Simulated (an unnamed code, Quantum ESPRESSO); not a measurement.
# V(100), 5 layers: capacitance across a vacuum gap, part 2 of 6

Wanted: the capacitance of V(100), 5 layers by the effective screening medium.

Quantum ESPRESSO 7.5; plane-wave DFT, PBE, GBRV ultrasoft pseudopotentials; geometry by the unnamed code with PAW datasets.

So far. Step 2 (Relaxation with the unnamed code): The relaxation lowers the energy by 31 meV an atom. Held were the atoms numbered 1, 2 and 3; the forces quoted are those on the free ones.

### 3. Ground state: charge -0.0274 e

ESM with bc3 puts vacuum below and a metal electrode at the cell's upper end, z = c/2, which holds the counter charge and sets the zero of potential. tot_charge counts missing electrons, so a negative value adds electrons. The energies and forces that the log prints for charged cells are not used here.

Level of this step: plane-wave DFT, PBE, GBRV ultrasoft pseudopotentials (Quantum ESPRESSO 7.5).

File q0.in:

```
&control
  prefix = 'q0'
  outdir = './out'
  pseudo_dir = './pseudo'
  calculation = 'scf'
  tprnfor = .true.
/
&system
  ibrav = 0
  nat = 5
  ntyp = 1
  ecutwfc = 40
  ecutrho = 200
  occupations = 'smearing'
  smearing = 'mv'
  degauss = 0.02
  assume_isolated = 'esm'
  esm_bc = 'bc3'
  tot_charge = -0.0274
/
&electrons
  conv_thr = 1e-08
  mixing_beta = 0.4
  electron_maxstep = 120
  mixing_mode = 'local-TF'
/
ATOMIC_SPECIES
  V   50.9415  v_pbe_v1.4.uspp.F.UPF
CELL_PARAMETERS angstrom
  3.02000000000000 0.00000000000000 0.00000000000000
  0.00000000000000 3.02000000000000 0.00000000000000
  0.00000000000000 0.00000000000000 21.04000000000000
ATOMIC_POSITIONS crystal
  V   0.000000000000 0.000000000000 -0.019179151804
  V   0.500000000000 0.500000000000 0.052588909096
  V   0.000000000000 0.000000000000 0.124356969896
  V   0.500000000000 0.500000000000 0.196161573376
  V   -0.000000000000 -0.000000000000 0.256821737355
K_POINTS automatic
  8 8 1 0 0 0
```

Launch:

```bash
> OMP_NUM_THREADS=1 mpirun -n 4 pw.x -nk 4 -in q0.in > q0.out
```

What it wrote:

```text
Program PWSCF v.7.5 starts
[citation notice left out]

     Parallel version (MPI & OpenMP), running on       4 processor cores
     Number of MPI processes:                 4
     Threads/MPI process:                     1

     MPI processes distributed on     1 nodes
[...]
Current dimensions of program PWSCF are:
     Max number of different atomic species (ntypx) = 10
     Max number of k-points (npk) =  40000
     Max angular momentum in pseudopotentials (lmaxx) =  4
     Message from routine setup:
     using ibrav=0 with symmetry is DISCOURAGED, use correct ibrav instead

     K-points division:     npool     =       4
     Subspace diagonalization in iterative solution of the eigenvalue problem:
     a serial algorithm will be used

     G-vector sticks info
     --------------------
     sticks:   dense  smooth     PW     G-vecs:    dense   smooth      PW
     Sum         517     421    137                61879    44357    7897

     Using Slab Decomposition

     bravais-lattice index     =            0
     lattice parameter (alat)  =       5.7070  a.u.
     unit-cell volume          =    1294.9596 (a.u.)^3
     number of atoms/cell      =            5
     number of atomic types    =            1
     number of electrons       =        65.03
     number of Kohn-Sham states=           39
     kinetic-energy cutoff     =      40.0000  Ry
     charge density cutoff     =     200.0000  Ry
     scf convergence threshold =      1.0E-08
     mixing beta               =       0.4000
     number of iterations used =            8  local-TF  mixing
     Exchange-correlation=  SLA  PW   PBX  PBC
                           (   1   4   3   4   0   0   0)

     Effective Screening Medium Method
     =================================
     Boundary Conditions: Vacuum-Slab-Metal
     total charge in unit cell        =  -0.0274
     grid points for fit at edges     =        4

     celldm(1)=   5.706973  celldm(2)=   0.000000  celldm(3)=   0.000000
     celldm(4)=   0.000000  celldm(5)=   0.000000  celldm(6)=   0.000000

     crystal axes: (cart. coord. in units of alat)
               a(1) = (   1.000000   0.000000   0.000000 )
               a(2) = (   0.000000   1.000000   0.000000 )
               a(3) = (   0.000000   0.000000   6.966887 )

     reciprocal axes: (cart. coord. in units 2 pi/alat)
               b(1) = (  1.000000  0.000000  0.000000 )
               b(2) = (  0.000000  1.000000  0.000000 )
               b(3) = (  0.000000  0.000000  0.143536 )

     PseudoPot. # 1 for V  read from file:
     ./pseudo/v_pbe_v1.4.uspp.F.UPF
     Pseudo is Ultrasoft + core correction, Zval = 13.0
     Generated by new atomic code, or converted to UPF format
     Using radial grid of  853 points,  6 beta functions with:
                l(1) =   0
                l(2) =   0
                l(3) =   1
                l(4) =   1
                l(5) =   2
                l(6) =   2
     Q(r) pseudized with  8 coefficients,  rinner =    1.100   1.100   1.100
                                                       1.100   1.100

     atomic species   valence    mass     pseudopotential
     V                13.00    50.94150     V ( 1.00)

      8 Sym. Ops. (no inversion) found

   Cartesian axes

     site n.     atom                  positions (alat units)
         1        V      tau(   1) = (   0.0000000   0.0000000  -0.1336190  )
         2        V      tau(   2) = (   0.5000000   0.5000000   0.3663810  )
         3        V      tau(   3) = (   0.0000000   0.0000000   0.8663810  )
         4        V      tau(   4) = (   0.5000000   0.5000000   1.3666356  )
         5        V      tau(   5) = (   0.0000000   0.0000000   1.7892481  )

     number of k points=    15  Marzari-Vanderbilt smearing, width (Ry)=  0.0200
                       cart. coord. in units 2pi/alat
        k(    1) = (   0.0000000   0.0000000   0.0000000), wk =   0.0312500
        k(    2) = (   0.0000000   0.1250000   0.0000000), wk =   0.1250000
        k(    3) = (   0.0000000   0.2500000   0.0000000), wk =   0.1250000
        k(    4) = (   0.0000000   0.3750000   0.0000000), wk =   0.1250000
        k(    5) = (   0.0000000  -0.5000000   0.0000000), wk =   0.0625000
        k(    6) = (   0.1250000   0.1250000   0.0000000), wk =   0.1250000
        k(    7) = (   0.1250000   0.2500000   0.0000000), wk =   0.2500000
        k(    8) = (   0.1250000   0.3750000   0.0000000), wk =   0.2500000
        k(    9) = (   0.1250000  -0.5000000   0.0000000), wk =   0.1250000
        k(   10) = (   0.2500000   0.2500000   0.0000000), wk =   0.1250000
[...]
k(   15) = (  -0.5000000  -0.5000000   0.0000000), wk =   0.0312500

     Dense  grid:    61879 G-vectors     FFT dimensions: (  25,  25, 180)

     Smooth grid:    44357 G-vectors     FFT dimensions: (  24,  24, 162)

     Check: negative core charge=   -0.000003

     Initial potential from superposition of free atoms

     starting charge      64.9939, renormalised to      65.0274

     negative rho (up, down):  4.046E-03 0.000E+00
     Starting wfcs are   50 randomized atomic wfcs

     Self-consistent Calculation

     iteration #  1     ecut=    40.00 Ry     beta= 0.40
     Davidson diagonalization with overlap
     ethr =  1.00E-02,  avg # of iterations =  2.0

     negative rho (up, down):  5.032E-03 0.000E+00

     total energy              =    -724.36614821 Ry
     estimated scf accuracy    <      15.49082520 Ry

     iteration #  2     ecut=    40.00 Ry     beta= 0.40
[...]
negative rho (up, down):  5.529E-03 0.000E+00

[...]
total energy              =    -724.30900821 Ry
     estimated scf accuracy    <       4.22799847 Ry

     iteration #  3     ecut=    40.00 Ry     beta= 0.40
[...]
negative rho (up, down):  4.823E-03 0.000E+00

[...]
total energy              =    -725.22038105 Ry
     estimated scf accuracy    <       4.70435412 Ry

     iteration #  4     ecut=    40.00 Ry     beta= 0.40
[...]
negative rho (up, down):  4.771E-03 0.000E+00

[...]
total energy              =    -725.26522652 Ry
     estimated scf accuracy    <       3.17078530 Ry

[...]
c_bands:  2 eigenvalues not converged
     c_bands:  3 eigenvalues not converged
[...]
negative rho (up, down):  5.575E-03 0.000E+00

[...]
total energy              =    -725.81796952 Ry
     estimated scf accuracy    <       9.30513688 Ry

     iteration # 10     ecut=    40.00 Ry     beta= 0.40
[...]
negative rho (up, down):  5.476E-03 0.000E+00

[...]
total energy              =    -725.67117335 Ry
     estimated scf accuracy    <       9.45038223 Ry

     iteration # 11     ecut=    40.00 Ry     beta= 0.40
[...]
negative rho (up, down):  5.115E-03 0.000E+00

[...]
total energy              =    -724.84828407 Ry
     estimated scf accuracy    <       8.36372290 Ry

     iteration # 12     ecut=    40.00 Ry     beta= 0.40
[...]
c_bands:  3 eigenvalues not converged
[...]
negative rho (up, down):  4.963E-03 0.000E+00

[...]
total energy              =    -725.17210880 Ry
     estimated scf accuracy    <       0.27188737 Ry

[... 68 further iterations ...]
     iteration # 81     ecut=    40.00 Ry     beta= 0.40
[...]
negative rho (up, down):  5.723E-03 0.000E+00

[...]
total energy              =    -725.17235066 Ry
     estimated scf accuracy    <       0.00000635 Ry

     iteration # 82     ecut=    40.00 Ry     beta= 0.40
[...]
negative rho (up, down):  5.689E-03 0.000E+00

[...]
total energy              =    -725.17224304 Ry
     estimated scf accuracy    <       0.00000568 Ry

     iteration # 83     ecut=    40.00 Ry     beta= 0.40
[...]
negative rho (up, down):  5.685E-03 0.000E+00

[...]
total energy              =    -725.17213451 Ry
     estimated scf accuracy    <       0.00000152 Ry

     iteration # 84     ecut=    40.00 Ry     beta= 0.40
[...]
negative rho (up, down):  5.689E-03 0.000E+00

[...]
total energy              =    -725.17207793 Ry
     estimated scf accuracy    <       0.00000055 Ry

     iteration # 85     ecut=    40.00 Ry     beta= 0.40
[...]
negative rho (up, down):  5.690E-03 0.000E+00

[...]
total energy              =    -725.17207705 Ry
     estimated scf accuracy    <       0.00000005 Ry

     iteration # 86     ecut=    40.00 Ry     beta= 0.40
[...]
negative rho (up, down):  5.692E-03 0.000E+00

[...]
total energy              =    -725.17206008 Ry
     estimated scf accuracy    <       0.00000005 Ry

     iteration # 87     ecut=    40.00 Ry     beta= 0.40
[...]
negative rho (up, down):  5.694E-03 0.000E+00

[...]
total energy              =    -725.17201736 Ry
     estimated scf accuracy    <       0.00000003 Ry

     iteration # 88     ecut=    40.00 Ry     beta= 0.40
[...]
negative rho (up, down):  5.696E-03 0.000E+00

[...]
total energy              =    -725.17201845 Ry
     estimated scf accuracy    <       0.00000002 Ry

     iteration # 89     ecut=    40.00 Ry     beta= 0.40
[...]
negative rho (up, down):  5.696E-03 0.000E+00

[...]
total energy              =    -725.17200885 Ry
     estimated scf accuracy    <       0.00000001 Ry

     iteration # 90     ecut=    40.00 Ry     beta= 0.40
[...]
negative rho (up, down):  5.698E-03 0.000E+00

[...]
End of self-consistent calculation

          k = 0.0000 0.0000 0.0000 (  5501 PWs)   bands (ev):

   -66.3760 -66.2201 -65.9755 -65.8269 -65.6486 -40.2811 -40.1774 -40.1629
   -40.1629 -40.0591 -40.0591 -39.9276 -39.7937 -39.7937 -39.6862 -39.5394
   -39.5394 -39.4296 -39.3247 -39.3247  -8.2931  -6.9398  -5.3593  -5.1093
    -4.9052  -4.5245  -4.3303  -2.9225  -2.2122  -2.1317  -1.9616  -1.9219
    -1.9219  -1.7342  -1.7342  -1.5121  -1.5120  -1.4325  -1.2815

          k = 0.0000 0.1250 0.0000 (  5505 PWs)   bands (ev):

   -66.3723 -66.2130 -65.9680 -65.8299 -65.6541 -40.2866 -40.2064 -40.1895
   -40.1545 -40.0849 -40.0413 -39.9035 -39.8560 -39.7849 -39.6349 -39.5720
   -39.5477 -39.4053 -39.3432 -39.3410  -7.9964  -6.6846  -5.2041  -4.9637
    -4.7377  -4.4863  -4.1565  -2.9787  -2.3855  -2.3559  -2.1829  -2.1477
    -1.9154  -1.8302  -1.7217  -1.6247  -1.4019  -1.0308  -0.9513

          k = 0.0000 0.2500 0.0000 (  5545 PWs)   bands (ev):

   -66.3631 -66.1955 -65.9468 -65.8393 -65.6684 -40.3073 -40.2722 -40.2415
   -40.1413 -40.1344 -39.9950 -39.9225 -39.8903 -39.7579 -39.6099 -39.5853
   -39.5709 -39.3942 -39.3936 -39.3522  -7.1733  -6.0368  -4.9674  -4.7285
    -4.4972  -4.2736  -3.5262  -2.8490  -2.8149  -2.6305  -2.6265  -2.2879
    -2.1890  -1.9611  -1.7828  -1.1454  -1.1075  -0.8766  -0.8374

          k = 0.0000 0.3750 0.0000 (  5558 PWs)   bands (ev):

   -66.3540 -66.1776 -65.9163 -65.8568 -65.6843 -40.3461 -40.3194 -40.2840
   -40.2047 -40.1142 -39.9608 -39.9429 -39.9027 -39.7116 -39.6175 -39.6053
   -39.5735 -39.4579 -39.3985 -39.3439  -6.0614  -5.4536  -4.9337  -4.6363
    -4.4289  -3.6969  -3.1908  -3.0131  -2.8263  -2.6841  -2.5502  -2.4563
    -2.2777  -1.8286  -1.6120  -1.3723  -0.8455  -0.7264  -0.6907

          k = 0.0000-0.5000 0.0000 (  5556 PWs)   bands (ev):

   -66.3502 -66.1700 -65.8864 -65.8808 -65.6915 -40.3618 -40.3449 -40.2922
   -40.2340 -40.1059 -39.9778 -39.9193 -39.9080 -39.6574 -39.6491 -39.6276
   -39.5603 -39.4921 -39.4020 -39.3391  -5.3547  -5.2469  -5.0741  -4.5645
    -4.4524  -3.3037  -3.2821  -3.1661  -2.8294  -2.5955  -2.5226  -2.4324
    -2.4288  -1.6539  -1.5238  -1.3665  -0.7737  -0.5983  -0.4317

          k = 0.1250 0.1250 0.0000 (  5536 PWs)   bands (ev):

   -66.3687 -66.2065 -65.9608 -65.8325 -65.6587 -40.2888 -40.2150 -40.1884
   -40.1797 -40.0929 -40.0626 -39.8918 -39.8469 -39.8193 -39.6183 -39.5787
   -39.5505 -39.4092 -39.3716 -39.3281  -7.7081  -6.4251  -5.0135  -4.7888
    -4.5982  -4.2913  -4.1427  -3.0807  -2.7423  -2.4127  -2.3245  -2.1506
    -1.9580  -1.8772  -1.7874  -1.6768  -1.4753  -0.9982  -0.8761

[...]
the Fermi energy is    -2.1477 ev

!    total energy              =    -725.17199341 Ry
     estimated scf accuracy    <          6.0E-09 Ry
     smearing contrib. (-TS)   =       0.00191819 Ry
     internal energy E=F+TS    =    -725.17391160 Ry

     The total energy is F=E-TS. E is the sum of the following terms:
     one-electron contribution =  -41765.82991258 Ry
     hartree contribution      =   20868.34624596 Ry
     xc contribution           =     -97.89874225 Ry
     ewald contribution        =   20270.20849727 Ry

     convergence has been achieved in  90 iterations

     negative rho (up, down):  5.698E-03 0.000E+00

     Forces acting on atoms (cartesian axes, Ry/au):

     atom    1 type  1   force =     0.00000000    0.00000000    0.05097764
     atom    2 type  1   force =     0.00000000    0.00000000   -0.04018807
     atom    3 type  1   force =     0.00000000    0.00000000   -0.01115817
     atom    4 type  1   force =     0.00000000    0.00000000    0.00127658
     atom    5 type  1   force =     0.00000000    0.00000000   -0.00175207

     Total force =     0.065901     Total SCF correction =     0.000699

[...]
=------------------------------------------------------------------------------=
   JOB DONE.
=------------------------------------------------------------------------------=
[...]
```

Numbers from this step:

```
Fermi energy                                                   : -2.148 eV
slope of the potential below                                   : -0.003548 eV/Å
vacuum line at the lower end of the cell, over the Fermi level : 3.859 eV
slope of the potential above                                   : -0.5327 eV/Å
vacuum line at the upper end of the cell, over the Fermi level : 2.151 eV
```

The potential energy, planar mean oscillates, so the rows of the table below give means over windows of 1.52 Å about each position, cut where the curve ends. Its maxima inside the range that stand out by 2 % of the span (Å: eV): 0.3: -5.91, 1.9: -5.94, 3.4: -5.92, 4.8: -9.97, 7.8: 3.34. Its minima: -0.3: -14.2, 1.1: -13.9, 2.6: -14.1, 4.2: -14.3, 5.4: -14.6.

Electrostatic potential energy of an electron; zero at the Fermi level. The potential energy, planar mean by z; means over each step:

```csv
z (Å),"potential energy, planar mean (eV)"
-9.76,3.86
-8.24,3.85
-6.72,3.85
-5.20,3.84
-3.68,3.79
-2.16,2.70
-0.64,-8.79
0.88,-9.99
2.40,-10.1
3.92,-10.5
5.44,-10.4
6.96,2.11
8.48,3.15
10.00,2.52
```

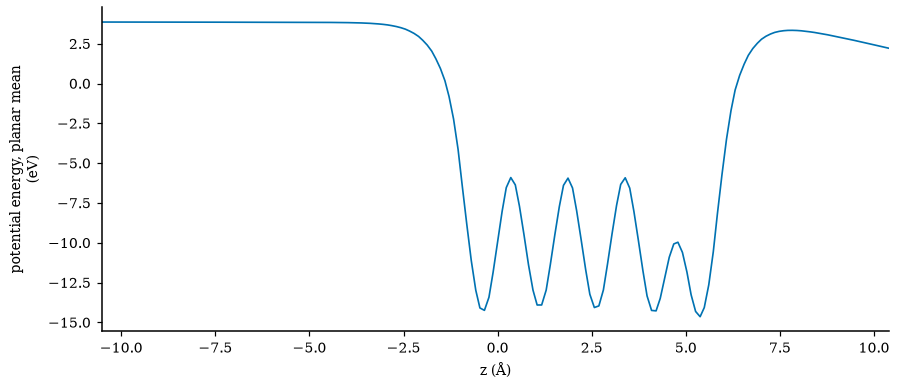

Potential energy, planar mean against z.

The run needed 90 iterations to bring the estimated error under 1e-08 Ry.

Inside the slab this potential holds the local part of the pseudopotentials, which can be repulsive at the nuclei; only its value in the vacuum has a meaning of its own.

Gauss's law asks for a slope of 180.95 q/A = -0.544 eV/Å in the gap; the run gives -0.533.

(Continued in part 3 of 6.)

[Logs are printed without paths, hosts, clocks, repeated set-up lines and the standing remarks that a program may print on its own settings, such as how far it seeks lower states.]

[Hosts, paths, dates, database ids (printed as entryN), source tags and the programs' standing remarks are cut or masked in the printed files.]

[Maps of the electrostatic potential energy from the unnamed code leave out the sawtooth potential of an applied field or a dipole correction, so their vacuum need not be flat; planar profiles and work functions include it.]
